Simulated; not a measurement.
# Ag₁₂N: nudged elastic band

- system: Ag₁₂N (slab, 13 atoms in the cell)
- method: DFT PBEsol, scalar-relativistic, plane waves, PAW

One setting was made poor on purpose. The input holds or restrains some coordinates. It belongs to a series of runs on one base structure; here: an input spoilt on purpose.

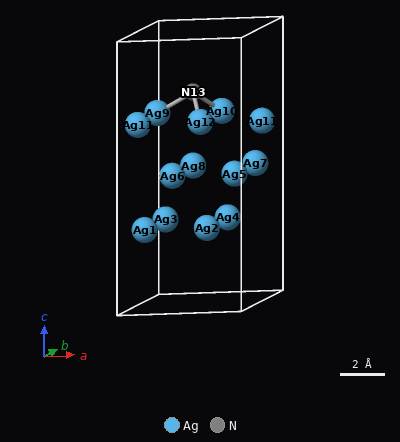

*The structure as given in the input (ball-and-stick view of the cell of the calculation, with the vacuum cut short, seen slightly off an axis; atoms are numbered from 1 in the order of the input). An atom can appear more than once, as a periodic image.*

Input
```yaml
crystal:
  lattice:
    - [5.784133, 0.0, 0.0]
    - [2.892067, 5.009207, 0.0]
    - [0.0, 0.0, 15.722725]
  atoms:
    - { symbol: Ag, position: [0.1666667, 0.1666667, 0.0636022] }
    - { symbol: Ag, position: [0.6666667, 0.1666667, 0.0636022] }
    - { symbol: Ag, position: [0.1666667, 0.6666667, 0.0636022] }
    - { symbol: Ag, position: [0.6666667, 0.6666667, 0.0636022] }
    - { symbol: Ag, position: [-0.16688093, 0.33359021, 0.2114441] }
    - { symbol: Ag, position: [0.33294664, 0.33338385, 0.21144894] }
    - { symbol: Ag, position: [-0.16704361, 0.8336313, 0.21147041] }
    - { symbol: Ag, position: [0.33295614, 0.83376427, 0.21028816] }
    - { symbol: Ag, position: [-0.01354323, 0.00702802, 0.35895407] }
    - { symbol: Ag, position: [0.50566804, 0.00695474, 0.35893685] }
    - { symbol: Ag, position: [-0.00070831, 0.50074299, 0.355459] }
    - { symbol: Ag, position: [0.50598194, 0.48746679, 0.3587696] }
    - { symbol: "N", position: [0.33284056, -0.16677834, 0.42728558] }
basis:
  ecutwfc: 420.0
kpoints:
  mp_grid: { grid: [3, 3, 1] }
hamiltonian:
  xc: pbesol
scf:
  occupations: { method: gaussian, width: 0.1 }
  lower_state_search: "off"
  max_iter: 99
neb:
  images: 4
  f_tol: 0.05
  max_iterations: 8
  order_check: false
  climbing: false
  constraints: [{ sites: [0, 1, 2, 3] }]
  final_atoms:
    - { symbol: Ag, position: [0.1666667, 0.1666667, 0.0636022] }
    - { symbol: Ag, position: [0.6666667, 0.1666667, 0.0636022] }
    - { symbol: Ag, position: [0.1666667, 0.6666667, 0.0636022] }
    - { symbol: Ag, position: [0.6666667, 0.6666667, 0.0636022] }
    - { symbol: Ag, position: [-0.16688093, 0.33359021, 0.2114441] }
    - { symbol: Ag, position: [0.33294664, 0.33338385, 0.21144894] }
    - { symbol: Ag, position: [-0.16704361, 0.8336313, 0.21147041] }
    - { symbol: Ag, position: [0.33295614, 0.83376427, 0.21028816] }
    - { symbol: Ag, position: [-0.01354323, 0.00702802, 0.35895407] }
    - { symbol: Ag, position: [0.50566804, 0.00695474, 0.35893685] }
    - { symbol: Ag, position: [-0.00070831, 0.50074299, 0.355459] }
    - { symbol: Ag, position: [0.50598194, 0.48746679, 0.3587696] }
    - { symbol: "N", position: [0.33284056, -0.16677834, 0.42728558] }
```

Launch command:
```bash
dft run input.yaml --threads 4 --pin off --max-ram 10240MiB --backend cpu --events-out ev --progress --plain --runs-dir out
```

The program's output
```
Error: invalid value for `neb.final_atoms`: is identical to crystal.atoms — the two endpoints must differ for a path to exist
```

What the run reported

```json
{"quantity": "outcome", "value": "refused by the program"}
{"quantity": "hardware", "value": "4 threads of Intel Xeon (Sapphire Rapids), 16 GiB of memory available, shared host"}
```

What went wrong

The program refused the input: “invalid value for `neb.final_atoms`: is identical to crystal.atoms — the two endpoints must differ for a path to exist” A deliberately poor setting: bad input.

Run time: the PBEsol path search behind this (13 atoms in its input) lasted 0.03 s of wall time on 4 threads of Intel Xeon Platinum 8488C (Sapphire Rapids). The machine was shared, so the time is rough. The program was a development build.
